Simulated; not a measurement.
Geometry relaxation of CH4BO

CH4BO, multiplicity 2, computed with B3LYP/def2-SVP, UKS.

Figures and captions count atoms from 1; the log counts them from 0 in places.

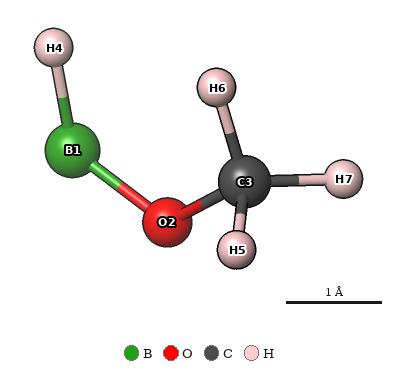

**Figure 1.** The input geometry (ball-and-stick view, seen at an oblique angle; atoms are numbered from 1 in the order of the input).

The input:
```yaml
crystal:
  periodic: [false, false, false]
  atoms:
    - {symbol: B, position_ang: [-0.434700, 0.206700, 0.257100]}
    - {symbol: O, position_ang: [0.626600, -0.267100, -0.425200]}
    - {symbol: C, position_ang: [1.454400, -1.289700, 0.083900]}
    - {symbol: H, position_ang: [-0.678700, -0.268200, 1.340800]}
    - {symbol: H, position_ang: [1.446400, -2.133000, -0.610100]}
    - {symbol: H, position_ang: [1.113800, -1.626100, 1.067400]}
    - {symbol: H, position_ang: [2.476800, -0.914200, 0.163700]}
basis:
  gaussian:
    orbitals: def2-SVP
magnetization:
  spin_polarized: true
  initial_magnetization: 1
hamiltonian:
  xc: {name: B3LYP}
relax: {}
```

Run as:
```bash
dft run molecule.yaml --threads 1 --pin off --max-ram 3480MiB --events-out events.jsonl --progress --plain --runs-dir runs
```

What the program printed:
```
The last accepted step is kept in runs//last_step.txt (removed where the run ends without a failure and the disk answers)
Functional definition: B3LYP
  name "B3LYP"
  parameter a0 = 0.2
  parameter ax = 0.72
  parameter ac = 0.81
  exchange = (1 - a0 - ax)*slater_x + ax*b88_x + a0*exact_x
  correlation = (1 - ac)*vwn_rpa_c + ac*lyp_c
689 factors; integrals over basis functions are off by at most 3.0e-4 eV
mean field evaluation 1: about -3817.6099 eV, gradient 2.9e1 eV
mean field evaluation 2: about -3811.0220 eV, gradient 5.1e1 eV
mean field evaluation 4: about -3821.2611 eV, gradient 2.1e0 eV
mean field evaluation 8: about -3821.3109 eV, gradient 4.2e-2 eV
mean field evaluation 16: about -3821.3109 eV, gradient 3.1e-5 eV
mean field -3821.31088416 eV, -140.4305848154 hartree, gradient 3.1e-5 eV, S^2 0.751884; 0 other end points of the search recorded, 0 dependent functions left out
the calculation of the forces begins
reference -3821.31108977 eV, -140.4305923715 hartree; 12, 11 occupied and 50, 51 virtual orbitals, 689 factors
relax step   1: F+E_penalty+E_count = -3821.31088416 eV  Δ(F+E_penalty+E_count) = +0.000e0 eV  max|allowed force component| = 1.133e0 eV/Å  Δτ_max = 0.0000 Å  (27 SCF iters, accepted)
these checks for a lower state are left out or cut short: starts, cluster_reference, orbital_swaps, neighbouring_geometries, increment
689 factors; integrals over basis functions are off by at most 3.0e-4 eV
mean field -3821.35542960 eV, -140.4322218301 hartree, gradient 2.4e-5 eV, S^2 0.751823; 0 other end points of the search recorded, 0 dependent functions left out
the calculation of the forces begins
reference -3821.35563707 eV, -140.4322294545 hartree; 12, 11 occupied and 50, 51 virtual orbitals, 689 factors
relax step   2: F+E_penalty+E_count = -3821.35542960 eV  Δ(F+E_penalty+E_count) = -4.455e-2 eV  max|allowed force component| = 5.830e-1 eV/Å  Δτ_max = 0.0868 Å  (32 SCF iters, accepted)
these checks for a lower state are left out or cut short: starts, cluster_reference, orbital_swaps, neighbouring_geometries, increment
689 factors; integrals over basis functions are off by at most 3.1e-4 eV
mean field -3821.36686209 eV, -140.4326419663 hartree, gradient 2.5e-5 eV, S^2 0.751786; 0 other end points of the search recorded, 0 dependent functions left out
the calculation of the forces begins
reference -3821.36707201 eV, -140.4326496807 hartree; 12, 11 occupied and 50, 51 virtual orbitals, 689 factors
relax step   3: F+E_penalty+E_count = -3821.36686209 eV  Δ(F+E_penalty+E_count) = -1.143e-2 eV  max|allowed force component| = 1.222e-1 eV/Å  Δτ_max = 0.0630 Å  (32 SCF iters, accepted)
these checks for a lower state are left out or cut short: starts, cluster_reference, orbital_swaps, neighbouring_geometries, increment
689 factors; integrals over basis functions are off by at most 3.1e-4 eV
mean field evaluation 32: about -3821.3667 eV, gradient 3.3e-1 eV
mean field -3821.36750859 eV, -140.4326657248 hartree, gradient 2.4e-5 eV, S^2 0.751790; 0 other end points of the search recorded, 0 dependent functions left out
the calculation of the forces begins
reference -3821.36771896 eV, -140.4326734555 hartree; 12, 11 occupied and 50, 51 virtual orbitals, 689 factors
relax step   4: F+E_penalty+E_count = -3821.36750859 eV  Δ(F+E_penalty+E_count) = -6.465e-4 eV  max|allowed force component| = 4.446e-2 eV/Å  Δτ_max = 0.0150 Å  (26 SCF iters, accepted)
these checks for a lower state are left out or cut short: starts, cluster_reference, orbital_swaps, neighbouring_geometries, increment
689 factors; integrals over basis functions are off by at most 3.1e-4 eV
mean field -3821.36750584 eV, -140.4326656237 hartree, gradient 2.5e-5 eV, S^2 0.751791; 0 other end points of the search recorded, 0 dependent functions left out
the calculation of the forces begins
reference -3821.36771633 eV, -140.4326733590 hartree; 12, 11 occupied and 50, 51 virtual orbitals, 689 factors
relax step   5: F+E_penalty+E_count = -3821.36750584 eV  Δ(F+E_penalty+E_count) = +2.752e-6 eV  max|allowed force component| = 2.252e-2 eV/Å  Δτ_max = 0.0060 Å  (26 SCF iters, rejected (line search))
these checks for a lower state are left out or cut short: starts, cluster_reference, orbital_swaps, neighbouring_geometries, increment
689 factors; integrals over basis functions are off by at most 3.1e-4 eV
mean field -3821.36761744 eV, -140.4326697248 hartree, gradient 2.5e-5 eV, S^2 0.751791; 0 other end points of the search recorded, 0 dependent functions left out
the calculation of the forces begins
reference -3821.36782787 eV, -140.4326774580 hartree; 12, 11 occupied and 50, 51 virtual orbitals, 689 factors
relax step   6: F+E_penalty+E_count = -3821.36761744 eV  Δ(F+E_penalty+E_count) = -1.088e-4 eV  max|allowed force component| = 4.802e-3 eV/Å  Δτ_max = 0.0030 Å  (25 SCF iters, accepted)
689 factors; integrals over basis functions are off by at most 3.1e-4 eV
mean field evaluation 64: about -3821.3676 eV, gradient 1.2e-4 eV
```

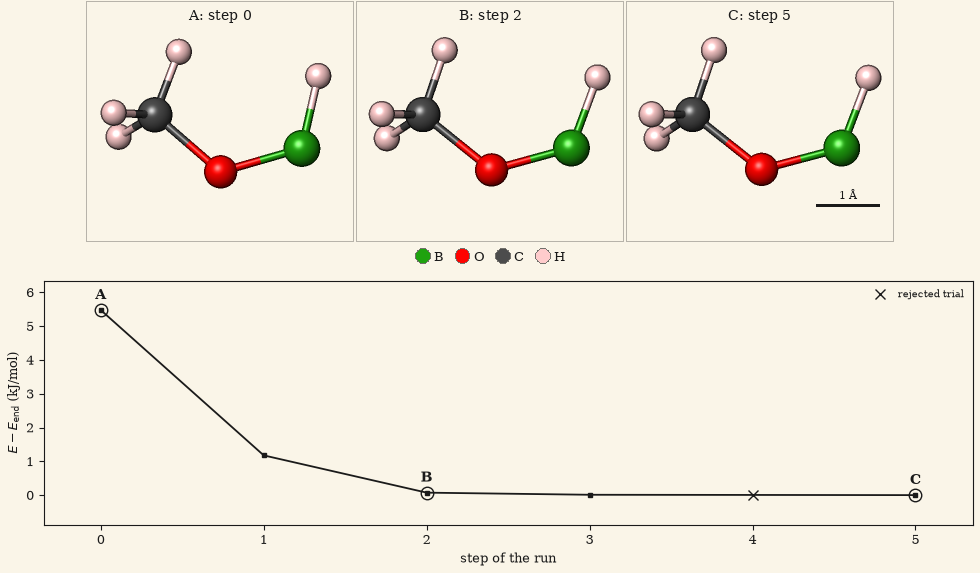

**Figure 2.** Frames of the relaxation (ball-and-stick view, seen at a tilt) above the curves, on which the letters mark them (the first geometry is step 0 here and step 1 in the log).

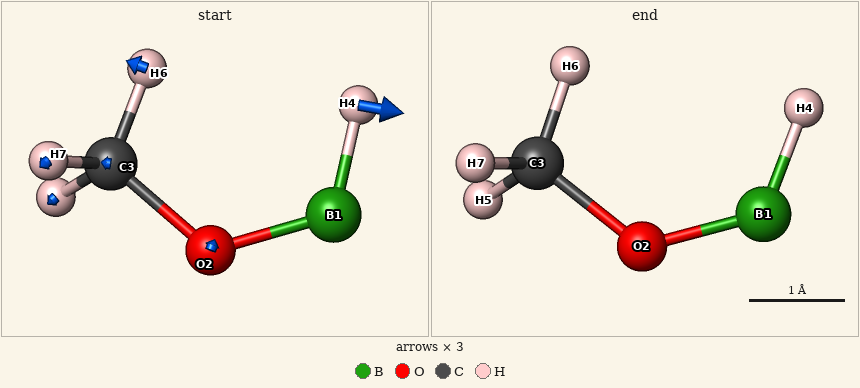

**Figure 3.** Before (left) and after (right) the relaxation, at one scale (ball-and-stick view, seen at a tilt). The blue arrows give the displacements, magnified 3 times. The atom that moves furthest after the best rigid fit is H4 (0.17 Å). By element the largest moves are H 0.17 Å, O 0.04 Å, C 0.04 Å, B 0.01 Å. Among the contacts that change: B1–O2 1.348 → 1.322 Å, O2–C3 1.411 → 1.428 Å, B1–H4 1.208 → 1.218 Å, C3–H5 1.092 → 1.100 Å. Among the angles that change: O2–B1–H4 118.4° → 125.1°, B1–O2–C3 122.3° → 125.9°. After 5 geometry steps the energy has fallen by 5.47 kJ/mol. Largest force component: 1.1 eV/Å at the start, 0.0048 eV/Å at the end. The line search rejected the trial step at point 4 (counted from 0) and went back. (Atoms are counted from 1 in the order of the input.)

```
mean field -3821.36761744 eV, -140.4326697248 hartree, gradient 2.5e-5 eV, S^2 0.751791; 1 other end points of the search recorded, 0 dependent functions left out
the calculation of the forces begins
reference -3821.36782787 eV, -140.4326774580 hartree; 12, 11 occupied and 50, 51 virtual orbitals, 689 factors
Total energy: -3821.36782787 eV, -140.4326774580 hartree
Atom 0 at    -0.433536     0.202206     0.262156 Å, force    -0.001343     0.000701     0.000583 eV/Å
Atom 1 at     0.613195    -0.279110    -0.385656 Å, force     0.001187    -0.004802     0.003729 eV/Å
Atom 2 at     1.483945    -1.311706     0.079109 Å, force    -0.001373     0.004735    -0.002310 eV/Å
Atom 3 at    -0.809789    -0.169760     1.359435 Å, force    -0.000031     0.001196    -0.002455 eV/Å
Atom 4 at     1.467715    -2.140887    -0.644091 Å, force    -0.000487     0.000936     0.000076 eV/Å
Atom 5 at     1.175269    -1.679817     1.071164 Å, force     0.001337    -0.001583     0.000577 eV/Å
Atom 6 at     2.507800    -0.912526     0.135483 Å, force     0.000709    -0.001183    -0.000201 eV/Å
Dipole moment:     0.344783    -0.375047     0.130423 e Å
```

Trajectory as extended XYZ (Å, eV, eV/Å), 6 frames, from step=1 to step=6:
```
7
Properties=species:S:1:pos:R:3:forces:R:3 step=1 energy=-3821.31088
B    -0.4347    0.2067    0.2571    1.0486  -0.5254  -0.5872
O     0.6266   -0.2671   -0.4252   -1.1330   0.8095   0.2511
C     1.4544   -1.2897    0.0839    0.1765  -0.1380  -0.0309
H    -0.6787   -0.2682    1.3408   -0.3608   0.1354   0.2734
H     1.4464   -2.1330   -0.6101    0.0232  -0.2529  -0.1924
H     1.1138   -1.6261    1.0674   -0.0646  -0.1133   0.2655
H     2.4768   -0.9142    0.1637    0.3101   0.0847   0.0204
7
Properties=species:S:1:pos:R:3:forces:R:3 step=2 energy=-3821.35543
B    -0.4315    0.2016    0.2600    0.4713  -0.2522  -0.2364
O     0.6211   -0.2692   -0.4137   -0.5830   0.3409   0.2471
C     1.4678   -1.2977    0.0785    0.1769  -0.1614   0.0153
H    -0.7487   -0.2202    1.3590   -0.0983   0.0905  -0.0117
H     1.4597   -2.1407   -0.6262   -0.0096  -0.0425  -0.0641
H     1.1406   -1.6494    1.0685   -0.0218  -0.0191   0.0596
H     2.4956   -0.9160    0.1514    0.0644   0.0438  -0.0098
7
Properties=species:S:1:pos:R:3:forces:R:3 step=3 energy=-3821.36686
B    -0.4292    0.1993    0.2615   -0.1222   0.0581   0.0687
O     0.6137   -0.2749   -0.3937    0.0762  -0.0656   0.0063
C     1.4796   -1.3080    0.0793    0.0759  -0.0485  -0.0274
H    -0.7978   -0.1808    1.3606    0.0099   0.0170  -0.0391
H     1.4658   -2.1412   -0.6407   -0.0079   0.0237   0.0126
H     1.1668   -1.6729    1.0718   -0.0037   0.0148  -0.0182
H     2.5058   -0.9130    0.1388   -0.0283   0.0004  -0.0030
7
Properties=species:S:1:pos:R:3:forces:R:3 step=4 energy=-3821.36751
B    -0.4330    0.2009    0.2628    0.0031   0.0063  -0.0116
O     0.6136   -0.2778   -0.3883   -0.0081  -0.0225   0.0445
C     1.4838   -1.3113    0.0788    0.0004   0.0095  -0.0136
H    -0.8090   -0.1710    1.3609    0.0129  -0.0005  -0.0186
H     1.4679   -2.1415   -0.6437   -0.0020   0.0098   0.0066
H     1.1731   -1.6779    1.0710    0.0052  -0.0003  -0.0062
H     2.5083   -0.9130    0.1362   -0.0116  -0.0023  -0.0011
7
Properties=species:S:1:pos:R:3:forces:R:3 step=5 energy=-3821.36751 accepted=F
B    -0.4310    0.2063    0.2642   -0.0180  -0.0225   0.0010
O     0.6120   -0.2805   -0.3853    0.0206   0.0146   0.0046
C     1.4842   -1.3118    0.0790   -0.0128  -0.0120  -0.0040
H    -0.8136   -0.1716    1.3575    0.0083   0.0127  -0.0020
H     1.4677   -2.1418   -0.6433   -0.0009   0.0025  -0.0007
H     1.1774   -1.6799    1.0717   -0.0006   0.0003   0.0013
H     2.5079   -0.9124    0.1337    0.0035   0.0045  -0.0003
7
Properties=species:S:1:pos:R:3:forces:R:3 step=6 energy=-3821.36762
B    -0.4335    0.2022    0.2622   -0.0013   0.0007   0.0006
O     0.6132   -0.2791   -0.3857    0.0012  -0.0048   0.0037
C     1.4839   -1.3117    0.0791   -0.0014   0.0047  -0.0023
H    -0.8098   -0.1698    1.3594    0.0000   0.0012  -0.0025
H     1.4677   -2.1409   -0.6441   -0.0005   0.0009   0.0001
H     1.1753   -1.6798    1.0712    0.0013  -0.0016   0.0006
H     2.5078   -0.9125    0.1355    0.0007  -0.0012  -0.0002
```

Results in brief:

```tsv
quantity	value
outcome	converged
total energy	−140.432677 hartree
basis functions	62
largest force	0.006 eV/Å
⟨S²⟩	0.752
SCF solution under orbital rotations	stable
dipole moment	2.53 D
hardware	1 thread of Arm Neoverse V1, 24 GiB of memory available, shared host
wall time	19 s
peak memory	0.14 GiB
```
